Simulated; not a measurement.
# Nb2C3: from a guess to a relaxed structure, part 2 of 4

Aim: relax a trial structure of Nb2C3 and see where it ends.

DFT PBE, scalar-relativistic, plane waves, PAW. The steps go on from the part before.

## (3) Rough relaxation on the coarse mesh

input.yaml, as its differences from that of step 2:

```diff
@@ -24 +24,6 @@
   eigenvalues: true
+relax:
+  adjacent_minimum: "off"
+  f_tol: 0.04
+  max_steps: 70
+  cell: { stress_tol: 0.4 }
```

Run with:

```console
dft run input.yaml --threads 1 --pin off --max-ram 2560MiB --backend cpu --events-out ev --progress --plain --runs-dir out
```

Log:

```text
Warning: RAYON_NUM_THREADS=1 ignored (pool sized by the plan → 1); use --threads N
Engine: dft, x86_64-unknown-linux-gnu
Pseudopotentials: kind: paw
Pseudopotential: Nb, paw, valence charge 13, recommended cutoff 420 eV (normal), Nb.paw
Pseudopotential: C, paw, valence charge 4, recommended cutoff 420 eV (normal), C.paw
Functional definition: PBE
  parameter kappa = 0.804
  parameter beta = 0.06672455060314922
  exchange = pbe_x(kappa = kappa, mu = beta*pi^2/3)
  correlation = pbe_c(beta = beta)
Crystal: 5 atoms, lattice volume = 84.047 Å³
Basis set: ecut = 420 eV, 1619 PW (Γ), exchange–correlation on 54×54×96 points (8 copies of the dense FFT grid, shifted against one another)
Bands: 24, of which v1, the nominal top of the filled ones, is band 19 counted from 1 (18 counted from 0)
Symmetry: 24 space group operations
Space group: P6/mmm (ITA 191), of the structure as read, at distance tolerance 4.4e-5 Å
k-points: 21 of 144
Non-local potential: Nb, projectors of the file, l = 0: 3, l = 1: 2, l = 2: 2, l = 3: 1
Non-local potential: C, projectors of the file, l = 0: 2, l = 1: 2, l = 2: 1
PAW form: soft (Blöchl's): semilocal exchange-correlation on the pseudo side does not see the compensation charge
PAW one-centre angular grid: Nb, 590 points (default); XC on 64 Gauss nodes
PAW one-centre angular grid: C, 110 points (default); XC on 64 Gauss nodes
Initial density: superposition of atomic densities (neutral atoms: chi_scale 0, normalization atom), corrected by the library's trained network
Initial wavefunctions: pseudopotential atomic-orbital guess
Functional: x = pbe(κ = 0.804, μ = 0.2195149727645171), c = pbe(β = 0.06672455060314922)
SCF iter   1: F=—  HF=-9839.232872 eV  |F-HF|=—  |Δ(HF+E_count)|=         —  Δρ=1.99e-2  dr2=1.89e0  ethr=1.77e-3  ⟨swp⟩=4.9  Hψ=2031  notcnv=0
preconditioner: auto → LDOS  [metal: Δε(μ)=0.070 eV  Ē_g=5.967 eV  σ=0.100 eV  W_gap=0.37  n_scr=22 (ndim 8)  ℏωp=19.0 eV  f_vac=0.029  D(μ)=4.54/eV (n_scr^D=36)  β→1.0]
SCF iter   2: F=—  HF=-9839.182984 eV  |F-HF|=—  |Δ(HF+E_count)|=   4.99e-2  Δρ=7.89e-3  dr2=2.42e-1  ethr=1.77e-3  ⟨swp⟩=1.9  Hψ=710  notcnv=0  defer=8
SCF iter   3: F=—  HF=-9839.173827 eV  |F-HF|=—  |Δ(HF+E_count)|=   9.16e-3  Δρ=1.50e-3  dr2=1.76e-3  ethr=6.36e-4  ⟨swp⟩=1.0  Hψ=493  notcnv=0  defer=9
SCF iter   4: F=—  HF=-9839.173993 eV  |F-HF|=—  |Δ(HF+E_count)|=   1.66e-4  Δρ=5.19e-4  dr2=7.28e-4  ethr=4.62e-6  ⟨swp⟩=2.1  Hψ=846  notcnv=0  defer=9
SCF iter   5: F=—  HF=-9839.173977 eV  |F-HF|=—  |Δ(HF+E_count)|=   1.56e-5  Δρ=1.20e-4  dr2=1.69e-5  ethr=1.92e-6  ⟨swp⟩=1.1  Hψ=496  notcnv=0  defer=9
SCF iter   6: F=—  HF=-9839.173986 eV  |F-HF|=—  |Δ(HF+E_count)|=   9.34e-6  Δρ=3.18e-5  dr2=1.03e-6  ethr=4.45e-8  ⟨swp⟩=2.1  Hψ=680  notcnv=0  defer=9
SCF iter   7: F=—  HF=-9839.173987 eV  |F-HF|=—  |Δ(HF+E_count)|=   1.98e-7  Δρ=1.14e-5  dr2=2.09e-7  ethr=2.63e-10  ⟨swp⟩=7.5  Hψ=2254  notcnv=0
SCF iter   8: F=-9839.173987 eV  HF=-9839.173987 eV  |F-HF|=1.32e-9  |Δ(HF+E_count)|=   1.95e-9  Δρ=1.82e-6  dr2=3.41e-9  ethr=2.63e-10  ⟨swp⟩=4.0  Hψ=1512  notcnv=0
SCF 1 converged in 8 iterations: F = -9839.173987 eV  dr2 = 3.41e-9
relax step   1: F+E_penalty+E_count = -9839.17398651 eV  Δ(F+E_penalty+E_count) = +0.000e0 eV  max|allowed force component| = 3.627e-16 eV/Å  Δτ_max = 0.0000 Å  P = -0.919 GPa  Ω = 84.047 Å³  (8 SCF iters, dr2 threshold 1.00e-7 eV, accepted)
Crystal: 5 atoms, lattice volume = 80.974 Å³
Basis set: ecut = 420 eV, 1581 PW (Γ), exchange–correlation on 54×54×96 points (8 copies of the dense FFT grid, shifted against one another)
Initial density: handed on by an earlier stage of this run
Initial wavefunctions: those handed on with the density
iter 1 solved again at ethr=1.32e-4 eV; its pass at ethr=3.10e-3 eV (dr2=5.03e-2 eV) is discarded
SCF iter   1: F=—  HF=-9839.593641 eV  |F-HF|=—  |Δ(HF+E_count)|=         —  Δρ=4.11e-3  dr2=5.10e-2  ethr=1.32e-4  ⟨swp⟩=1.0  Hψ=2927  notcnv=0
preconditioner: auto → Kerker (q_TF=auto, 2.405 Å⁻¹)  [metal: Δε(μ)=0.035 eV  Ē_g=5.979 eV  σ=0.100 eV  W_gap=0.20  n_scr=22 (ndim 8)  ℏωp=19.4 eV  f_vac=0.007  D(μ)=5.90/eV (n_scr^D=66)]
SCF iter   2: F=—  HF=-9839.592821 eV  |F-HF|=—  |Δ(HF+E_count)|=   8.20e-4  Δρ=2.31e-3  dr2=1.44e-2  ethr=1.32e-4  ⟨swp⟩=1.0  Hψ=504  notcnv=0
SCF iter   3: F=—  HF=-9839.592795 eV  |F-HF|=—  |Δ(HF+E_count)|=   2.62e-5  Δρ=4.85e-4  dr2=2.66e-4  ethr=3.79e-5  ⟨swp⟩=1.0  Hψ=504  notcnv=0
SCF iter   4: F=—  HF=-9839.592835 eV  |F-HF|=—  |Δ(HF+E_count)|=   4.02e-5  Δρ=1.39e-4  dr2=6.04e-5  ethr=7.00e-7  ⟨swp⟩=2.4  Hψ=719  notcnv=0
SCF iter   5: F=—  HF=-9839.592841 eV  |F-HF|=—  |Δ(HF+E_count)|=   5.80e-6  Δρ=4.26e-5  dr2=2.98e-6  ethr=1.59e-7  ⟨swp⟩=1.0  Hψ=505  notcnv=0
SCF iter   6: F=-9839.592842 eV  HF=-9839.592842 eV  |F-HF|=1.28e-7  |Δ(HF+E_count)|=   1.00e-6  Δρ=1.21e-5  dr2=1.72e-7  ethr=1.32e-9  ⟨swp⟩=5.4  Hψ=2064  notcnv=0
SCF 2 converged in 6 iterations: F = -9839.592842 eV  dr2 = 1.72e-7
relax step   2: F+E_penalty+E_count = -9839.59284198 eV  Δ(F+E_penalty+E_count) = -4.189e-1 eV  max|allowed force component| = 2.331e-16 eV/Å  Δτ_max = 0.0000 Å  P = -2.085 GPa  Ω = 80.974 Å³  energy of the carried Pulay correction = +3.464e-3 eV  (6 SCF iters, dr2 threshold 5.00e-7 eV, accepted)
Crystal: 5 atoms, lattice volume = 77.775 Å³
Basis set: ecut = 420 eV, 1521 PW (Γ), exchange–correlation on 54×54×96 points (8 copies of the dense FFT grid, shifted against one another)
iter 1 solved again at ethr=1.61e-5 eV; its pass at ethr=3.10e-3 eV (dr2=6.12e-3 eV) is discarded
SCF iter   1: F=—  HF=-9840.151833 eV  |F-HF|=—  |Δ(HF+E_count)|=         —  Δρ=2.62e-3  dr2=5.83e-3  ethr=1.61e-5  ⟨swp⟩=1.4  Hψ=3219  notcnv=0
preconditioner: auto → Kerker (q_TF=auto, 2.421 Å⁻¹)  [metal: Δε(μ)=0.069 eV  Ē_g=6.066 eV  σ=0.100 eV  W_gap=0.34  n_scr=22 (ndim 8)  ℏωp=19.7 eV  f_vac=0.004  D(μ)=5.56/eV (n_scr^D=54)]
SCF iter   2: F=—  HF=-9840.153017 eV  |F-HF|=—  |Δ(HF+E_count)|=   1.18e-3  Δρ=1.61e-3  dr2=2.16e-3  ethr=1.54e-5  ⟨swp⟩=1.0  Hψ=504  notcnv=0
SCF iter   3: F=—  HF=-9840.153960 eV  |F-HF|=—  |Δ(HF+E_count)|=   9.43e-4  Δρ=1.81e-4  dr2=3.03e-5  ethr=5.69e-6  ⟨swp⟩=2.0  Hψ=598  notcnv=0
SCF iter   4: F=—  HF=-9840.153962 eV  |F-HF|=—  |Δ(HF+E_count)|=   1.86e-6  Δρ=4.99e-5  dr2=3.31e-6  ethr=7.96e-8  ⟨swp⟩=2.1  Hψ=681  notcnv=0
iter 5 did not close the SCF: its close was put off for the readings that it lacked (scf_convergence_deferred on its scf_iter line)
SCF iter   5: F=-9840.153965 eV  HF=-9840.153964 eV  |F-HF|=1.98e-7  |Δ(HF+E_count)|=   2.37e-6  Δρ=1.54e-5  dr2=3.21e-7  ethr=8.70e-9  ⟨swp⟩=2.1  Hψ=696  notcnv=0
SCF iter   6: F=-9840.153965 eV  HF=-9840.153965 eV  |F-HF|=1.60e-8  |Δ(HF+E_count)|=   2.54e-7  Δρ=3.52e-6  dr2=3.25e-8  ethr=8.45e-10  ⟨swp⟩=2.2  Hψ=1739  notcnv=0
SCF 3 converged in 6 iterations: F = -9840.153965 eV  dr2 = 3.25e-8
relax step   3: F+E_penalty+E_count = -9840.15396462 eV  Δ(F+E_penalty+E_count) = -5.611e-1 eV  max|allowed force component| = 2.405e-16 eV/Å  Δτ_max = 0.0000 Å  P = -3.210 GPa  Ω = 77.775 Å³  energy of the carried Pulay correction = +7.166e-3 eV  (6 SCF iters, dr2 threshold 5.00e-7 eV, accepted)
[... from here on, the SCF cycles and remarks between the steps are left out ...]
relax step   4: F+E_penalty+E_count = -9840.90271321 eV  Δ(F+E_penalty+E_count) = -7.487e-1 eV  max|allowed force component| = 1.591e-16 eV/Å  Δτ_max = 0.0000 Å  P = -3.834 GPa  Ω = 74.528 Å³  energy of the carried Pulay correction = +1.104e-2 eV  (6 SCF iters, dr2 threshold 5.00e-7 eV, accepted)
relax step   5: F+E_penalty+E_count = -9841.87033284 eV  Δ(F+E_penalty+E_count) = -9.676e-1 eV  max|allowed force component| = 3.701e-16 eV/Å  Δτ_max = 0.0000 Å  P = -3.129 GPa  Ω = 71.297 Å³  energy of the carried Pulay correction = +1.504e-2 eV  (6 SCF iters, dr2 threshold 5.00e-7 eV, accepted)
relax step   6: F+E_penalty+E_count = -9843.11374378 eV  Δ(F+E_penalty+E_count) = -1.243e0 eV  max|allowed force component| = 3.183e-16 eV/Å  Δτ_max = 0.0000 Å  P = -2.933 GPa  Ω = 68.252 Å³  energy of the carried Pulay correction = +1.897e-2 eV  (7 SCF iters, dr2 threshold 5.00e-7 eV, accepted)
relax step   7: F+E_penalty+E_count = -9844.64019754 eV  Δ(F+E_penalty+E_count) = -1.526e0 eV  max|allowed force component| = 1.998e-16 eV/Å  Δτ_max = 0.0000 Å  P = -2.064 GPa  Ω = 65.216 Å³  energy of the carried Pulay correction = +2.303e-2 eV  (7 SCF iters, dr2 threshold 5.00e-7 eV, accepted)
relax step   8: F+E_penalty+E_count = -9846.43481828 eV  Δ(F+E_penalty+E_count) = -1.795e0 eV  max|allowed force component| = 4.589e-16 eV/Å  Δτ_max = 0.0000 Å  P = +0.936 GPa  Ω = 62.355 Å³  energy of the carried Pulay correction = +2.703e-2 eV  (7 SCF iters, dr2 threshold 5.00e-7 eV, accepted)
relax step   9: F+E_penalty+E_count = -9848.29498352 eV  Δ(F+E_penalty+E_count) = -1.860e0 eV  max|allowed force component| = 3.987e-16 eV/Å  Δτ_max = 0.0000 Å  P = +9.055 GPa  Ω = 59.458 Å³  energy of the carried Pulay correction = +3.121e-2 eV  (7 SCF iters, dr2 threshold 5.00e-7 eV, accepted)
relax step  10: F+E_penalty+E_count = -9849.77568912 eV  Δ(F+E_penalty+E_count) = -1.481e0 eV  max|allowed force component| = 5.107e-16 eV/Å  Δτ_max = 0.0000 Å  P = +20.450 GPa  Ω = 57.851 Å³  energy of the carried Pulay correction = +3.384e-2 eV  (6 SCF iters, dr2 threshold 5.00e-7 eV, accepted)
relax step  11: F+E_penalty+E_count = -9850.74884788 eV  Δ(F+E_penalty+E_count) = -9.732e-1 eV  max|allowed force component| = 2.739e-16 eV/Å  Δτ_max = 0.0000 Å  P = +7.893 GPa  Ω = 61.777 Å³  energy of the carried Pulay correction = +2.891e-2 eV  (6 SCF iters, dr2 threshold 5.00e-7 eV, accepted)
relax step  12: F+E_penalty+E_count = -9851.64304925 eV  Δ(F+E_penalty+E_count) = -8.942e-1 eV  max|allowed force component| = 4.071e-17 eV/Å  Δτ_max = 0.0000 Å  P = +15.578 GPa  Ω = 62.246 Å³  energy of the carried Pulay correction = +2.881e-2 eV  (6 SCF iters, dr2 threshold 5.00e-7 eV, accepted)
relax step  13: F+E_penalty+E_count = -9852.41412242 eV  Δ(F+E_penalty+E_count) = -7.711e-1 eV  max|allowed force component| = 5.898e-17 eV/Å  Δτ_max = 0.0000 Å  P = +9.027 GPa  Ω = 65.113 Å³  energy of the carried Pulay correction = +2.556e-2 eV  (6 SCF iters, dr2 threshold 5.00e-7 eV, accepted)
relax step  14: F+E_penalty+E_count = -9853.09881194 eV  Δ(F+E_penalty+E_count) = -6.847e-1 eV  max|allowed force component| = 8.789e-18 eV/Å  Δτ_max = 0.0000 Å  P = +11.123 GPa  Ω = 66.070 Å³  energy of the carried Pulay correction = +2.486e-2 eV  (6 SCF iters, dr2 threshold 5.00e-7 eV, accepted)
relax step  15: F+E_penalty+E_count = -9853.39573362 eV  Δ(F+E_penalty+E_count) = -2.969e-1 eV  max|allowed force component| = 3.383e-17 eV/Å  Δτ_max = 0.0000 Å  P = +1.808 GPa  Ω = 68.983 Å³  energy of the carried Pulay correction = +2.176e-2 eV  (6 SCF iters, dr2 threshold 5.00e-7 eV, accepted)
relax step  16: F+E_penalty+E_count = -9853.40028394 eV  Δ(F+E_penalty+E_count) = -4.550e-3 eV  max|allowed force component| = 2.706e-17 eV/Å  Δτ_max = 0.0000 Å  P = +0.044 GPa  Ω = 69.539 Å³  energy of the carried Pulay correction = +2.119e-2 eV  (5 SCF iters, dr2 threshold 5.00e-7 eV, accepted)
relax step  17: F+E_penalty+E_count = -9853.40111277 eV  Δ(F+E_penalty+E_count) = -8.288e-4 eV  max|allowed force component| = 1.156e-17 eV/Å  Δτ_max = 0.0000 Å  P = +0.116 GPa  Ω = 69.489 Å³  energy of the carried Pulay correction = +2.123e-2 eV  (4 SCF iters, dr2 threshold 5.00e-7 eV, accepted)
relax step  18: F+E_penalty+E_count = -9854.49259971 eV  Δ(F+E_penalty+E_count) = -1.091e0 eV  max|allowed force component| = 9.252e-18 eV/Å  Δτ_max = 0.0000 Å  P = +12.093 GPa  Ω = 69.489 Å³  stress off target by 1.83e1 GPa  SCF on the basis re-selected at this cell (its energy is not comparable with the rows above)  (7 SCF iters)
relax step  19: F+E_penalty+E_count = -9854.87647029 eV  Δ(F+E_penalty+E_count) = -3.839e-1 eV  max|allowed force component| = 4.742e-18 eV/Å  Δτ_max = 0.0000 Å  P = +1.951 GPa  Ω = 73.888 Å³  energy of the carried Pulay correction = -5.860e-3 eV  (6 SCF iters, dr2 threshold 5.00e-7 eV, accepted)
relax step  20: F+E_penalty+E_count = -9854.96383448 eV  Δ(F+E_penalty+E_count) = -8.736e-2 eV  max|allowed force component| = 1.041e-18 eV/Å  Δτ_max = 0.0000 Å  P = -0.187 GPa  Ω = 76.785 Å³  energy of the carried Pulay correction = -9.209e-3 eV  (6 SCF iters, dr2 threshold 5.00e-7 eV, accepted)
relax step  21: F+E_penalty+E_count = -9854.98039234 eV  Δ(F+E_penalty+E_count) = -1.656e-2 eV  max|allowed force component| = 5.725e-18 eV/Å  Δτ_max = 0.0000 Å  P = +0.319 GPa  Ω = 76.047 Å³  energy of the carried Pulay correction = -8.371e-3 eV  (6 SCF iters, dr2 threshold 5.00e-7 eV, accepted)
relax step  22: F+E_penalty+E_count = -9854.98091295 eV  Δ(F+E_penalty+E_count) = -5.206e-4 eV  max|allowed force component| = 2.776e-18 eV/Å  Δτ_max = 0.0000 Å  P = -0.012 GPa  Ω = 76.007 Å³  energy of the carried Pulay correction = -8.360e-3 eV  (4 SCF iters, dr2 threshold 5.00e-7 eV, accepted)
relax step  23: F+E_penalty+E_count = -9854.98101157 eV  Δ(F+E_penalty+E_count) = -9.862e-5 eV  max|allowed force component| = 2.544e-18 eV/Å  Δτ_max = 0.0000 Å  P = -0.022 GPa  Ω = 76.091 Å³  energy of the carried Pulay correction = -8.451e-3 eV  (3 SCF iters, dr2 threshold 5.00e-7 eV, accepted)
Basis set: ecut = 420 eV, 1491 PW (Γ), exchange–correlation on 80×80×40 points (8 copies of the dense FFT grid, shifted against one another)
iter 1 solved again at ethr=1.16e-7 eV; its pass at ethr=3.10e-3 eV (dr2=4.40e-5 eV) is discarded
SCF iter   1: F=—  HF=-9854.997985 eV  |F-HF|=—  |Δ(HF+E_count)|=         —  Δρ=5.16e-4  dr2=4.38e-5  ethr=1.16e-7  ⟨swp⟩=4.0  Hψ=3922  notcnv=0
preconditioner: auto → LDOS  [metal: Δε(μ)=0.024 eV  Ē_g=7.055 eV  σ=0.100 eV  W_gap=0.14  n_scr=14 (ndim 8)  ℏωp=20.0 eV  f_vac=0.133  D(μ)=2.00/eV (n_scr^D=8)  β→1.0]
SCF iter   2: F=—  HF=-9854.998213 eV  |F-HF|=—  |Δ(HF+E_count)|=   2.28e-4  Δρ=1.37e-4  dr2=1.36e-5  ethr=1.15e-7  ⟨swp⟩=2.0  Hψ=734  notcnv=0
SCF iter   3: F=—  HF=-9854.998212 eV  |F-HF|=—  |Δ(HF+E_count)|=   4.69e-7  Δρ=4.11e-5  dr2=1.49e-6  ethr=3.57e-8  ⟨swp⟩=2.0  Hψ=733  notcnv=0
SCF iter   4: F=—  HF=-9854.998211 eV  |F-HF|=—  |Δ(HF+E_count)|=   1.35e-6  Δρ=6.64e-6  dr2=2.62e-8  ethr=3.92e-9  ⟨swp⟩=2.0  Hψ=702  notcnv=0
SCF iter   5: F=-9854.998211 eV  HF=-9854.998211 eV  |F-HF|=4.31e-10  |Δ(HF+E_count)|=   5.74e-9  Δρ=1.20e-6  dr2=1.06e-9  ethr=8.42e-12  ⟨swp⟩=6.1  Hψ=2262  notcnv=0
SCF 24 converged in 5 iterations: F = -9854.998211 eV  dr2 = 1.06e-9
relax step  24: F+E_penalty+E_count = -9854.99821115 eV  Δ(F+E_penalty+E_count) = -1.720e-2 eV  max|allowed force component| = 1.735e-18 eV/Å  Δτ_max = 0.0000 Å  P = +0.231 GPa  Ω = 76.091 Å³  stress off target by 2.90e-1 GPa  SCF on the basis re-selected at this cell (its energy is not comparable with the rows above)  (5 SCF iters)
basis re-selected at this cell: Δ(F+E_penalty+E_count) = -1.720e-2 eV, ΔP = +0.253 GPa vs the last step (what re-selecting the basis moved, of the pressure what is left beyond the Pulay correction that the steps carried, after the strain that the cell walked since its last selection, with what the two solves' SCF thresholds leave and, on support functions, any second-order correction that the steps lacked; it is no measure of the basis error at this ecutwfc). The dense FFT grid was sized anew with the basis: this SCF ran on 40×40×20 points, the steps before it on 36×36×24, so part of this shift can come from that change (see relax.cell in the input reference). This SCF's stress stands 2.90e-1 GPa from its target on what of the cell is left free (relax.cell.stress_tol is 4.00e-1 GPa) and its largest allowed force component is 1.73e-18 eV/Å (relax.f_tol is 4.00e-2 eV/Å): within both
SCF converged after 5 iterations
Free energy (F): -9854.998211 eV
Harris-Foulkes:  -9854.998211 eV  (|F-HF|=4.31e-10)
Internal energy: -9854.988215 eV  (E = F + TS)
E sigma→0 (E₀):  -9854.993213 eV
Entropy (-TS):   -0.009996 eV (-1.999 meV/atom)
Fermi energy:    10.158807 eV
--- Per-component energies (eV) ---
  E_band       = -322.133043
  E_kinetic    = 1047.214232
  E_local      = -2938.799108  (includes V_loc(G=0)·N_el)
  E_nonlocal   = 316.085852
  E_hartree    = 1043.056893
  E_xc         = -493.857078
  E_vxc        = -602.521465  (∫ρ·V_xc dr)
  E_paw        = -6440.658315  (= ΣΔE_a)
  E_vpaw       = -230.226865  (= ΣTr[D̂ρ^β])
  E_aug_tail   = 0.000031  (compensation charges beyond the density's cutoff)
  E_ewald      = -2388.030723
  E_smearing   = -0.009996  (= −TS)
  E_closure    = -0.000000  (closes the sum)
  Σ components = -9854.998211   (vs F -9854.998211, Δ=0.00e0)
--- Forces (eV/Å), atoms counted from 1 ---
  atom   1  Nb    -0.00000000    -0.00000000     0.00000000
  atom   2  Nb     0.00000000     0.00000000    -0.00000000
  atom   3  C      0.00000000    -0.00000000     0.00000000
  atom   4  C     -0.00000000    -0.00000000     0.00000000
  atom   5  C     -0.00000000     0.00000000     0.00000000
  max |Σ_I F_I| component: 1.16e-18 eV/Å
--- Stress (GPa, compression-positive) ---
        0.290487       0.000000      -0.000000
        0.000000       0.290487       0.000000
       -0.000000       0.000000       0.110763
  P = ⅓ Tr σ = 0.2306 GPa (2.306 kbar)
--- Band table (eV; the first three rows and the last of 21) ---
  k-point 0: bands = ["-45.0283", "-44.9671", "-21.3702", "-21.3702", "-21.0239", "-21.0239", "-20.8053", "-20.7029", "-2.1186", "1.0997", "1.0997", "3.3197", "6.3362", "6.3362", "7.0101", "7.0101", "7.5874", "10.1387", "10.1387", "10.6488", "11.5862", "11.5862", "11.6810", "12.0417"]
  k-point 1: bands = ["-44.9916", "-44.9306", "-21.3108", "-21.3108", "-21.2175", "-21.0950", "-20.9726", "-20.9726", "-0.9281", "0.5547", "0.5547", "5.1993", "6.0238", "6.0238", "6.5294", "6.5294", "6.8112", "8.5191", "8.5191", "11.1425", "12.0552", "13.2886", "13.2886", "13.9012"]
  k-point 2: bands = ["-44.9546", "-44.8939", "-21.6046", "-21.4654", "-21.2504", "-21.2504", "-20.9207", "-20.9207", "0.0141", "0.0141", "0.7109", "4.9031", "5.1112", "5.1112", "6.4031", "6.4031", "7.6771", "10.4527", "10.4527", "10.6233", "10.6233", "12.4877", "13.6530", "14.2975"]
  k-point 20: bands = ["-44.9243", "-44.9243", "-21.5354", "-21.5354", "-21.2796", "-21.0870", "-21.0870", "-20.8901", "-0.1722", "0.3114", "0.3114", "5.7019", "5.7019", "6.1747", "6.2080", "6.5785", "6.5785", "8.7113", "10.9126", "10.9126", "11.4247", "11.9057", "11.9057", "12.8252"]
--- Relaxed structure (22 steps of the walk, 22 accepted, 2 SCFs on fresh bases) ---
  F+E_penalty+E_count = -9854.99821115 eV   max|allowed force component| = 1.735e-18 eV/Å   (the final SCF, on the basis selected at the relaxed cell)
  cell:  # Å, volume = 76.0910 Å³
    - [5.425506071413117, 4.158779999618393e-9, -1.6558367412476143e-33]
    - [-2.7127530393081676, 4.698626084151078, -1.2842392394030117e-33]
    - [-1.6045546902260402e-33, -4.23075943711944e-33, 2.9848473738323507]
  atoms:
    - { symbol: Nb, position: [0.33333333333333337, 0.6666666666666666, 0.5] }
    - { symbol: Nb, position: [0.6666666666666667, 0.3333333333333333, 0.5] }
    - { symbol: C, position: [0.5000000000000001, -5.169878828456423e-26, 9.31358677609751e-35] }
    - { symbol: C, position: [-1.5371894340504696e-67, 0.5000000000000001, 9.056526596147028e-36] }
    - { symbol: C, position: [0.5000000000000001, 0.5000000000000001, -1.5809233147455263e-34] }
```

Run time: 84 s. Hardware: 1 thread of AMD EPYC (Zen 3), shared host; peak memory 0.39 GiB.

The steps of the relaxation:

| step | E - E(step 1) (eV/cell) | largest force component (eV/Å) | pressure (GPa) | volume (Å³) |
| --- | --- | --- | --- | --- |
| 1 | 0.0000 | 0.0000 | -0.92 | 84.05 |
| 2 | -0.4189 | 0.0000 | -2.09 | 80.97 |
| 3 | -0.9800 | 0.0000 | -3.21 | 77.77 |
| 4 | -1.7287 | 0.0000 | -3.83 | 74.53 |
| 5 | -2.6963 | 0.0000 | -3.13 | 71.30 |
| 6 | -3.9398 | 0.0000 | -2.93 | 68.25 |
| 7 | -5.4662 | 0.0000 | -2.06 | 65.22 |
| 8 | -7.2608 | 0.0000 | 0.94 | 62.36 |
| 9 | -9.1210 | 0.0000 | 9.05 | 59.46 |
| 10 | -10.6017 | 0.0000 | 20.45 | 57.85 |
| 11 | -11.5749 | 0.0000 | 7.89 | 61.78 |
| 12 | -12.4691 | 0.0000 | 15.58 | 62.25 |
| 13 | -13.2401 | 0.0000 | 9.03 | 65.11 |
| 14 | -13.9248 | 0.0000 | 11.12 | 66.07 |
| 15 | -14.2217 | 0.0000 | 1.81 | 68.98 |
| 16 | -14.2263 | 0.0000 | 0.04 | 69.54 |
| 17 | -14.2271 | 0.0000 | 0.12 | 69.49 |
| 18 | -15.3186 | 0.0000 | 12.09 | 69.49 |
| 19 | -15.7025 | 0.0000 | 1.95 | 73.89 |
| 20 | -15.7898 | 0.0000 | -0.19 | 76.78 |
| 21 | -15.8064 | 0.0000 | 0.32 | 76.05 |
| 22 | -15.8069 | 0.0000 | -0.01 | 76.01 |
| 23 | -15.8070 | 0.0000 | -0.02 | 76.09 |
| 24 | -15.8242 | 0.0000 | 0.23 | 76.09 |

Step 1 is the start. Steps 18, 24 each repeat the geometry before them on a plane-wave basis chosen anew, so the energy can jump there without any move.

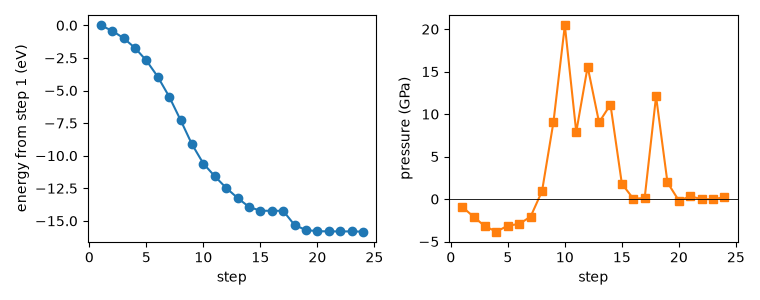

Energy and pressure along the relaxation.

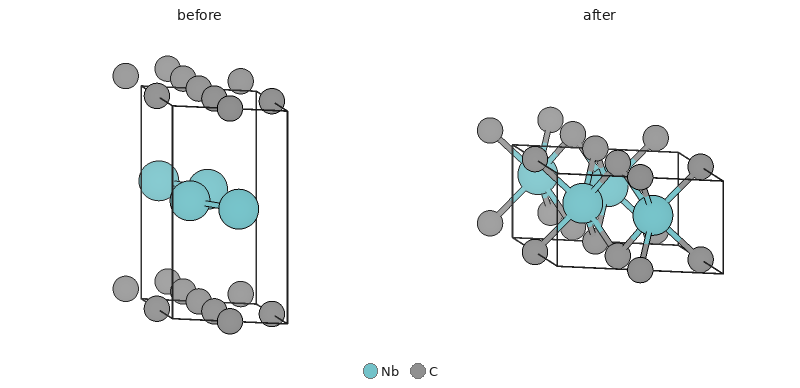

The structure before (left) and after (right) the relaxation, drawn at the same scale.

|  | before | after | change |
| --- | --- | --- | --- |
| a (Å) | 3.766 | 5.426 | +44.1 % |
| b (Å) | 3.766 | 5.426 | +44.1 % |
| c (Å) | 6.843 | 2.985 | -56.4 % |
| volume (Å³/atom) | 16.81 | 15.22 | -9.5 % |
| shortest distance (Å) | 1.883 | 2.163 | +14.9 % |
| space group (0.01 Å) | P6/mmm | P6/mmm | same |

The run keeps the 24 symmetry operations of the start, so it could not have lowered the symmetry.

(Continued in part 3 of 4.)
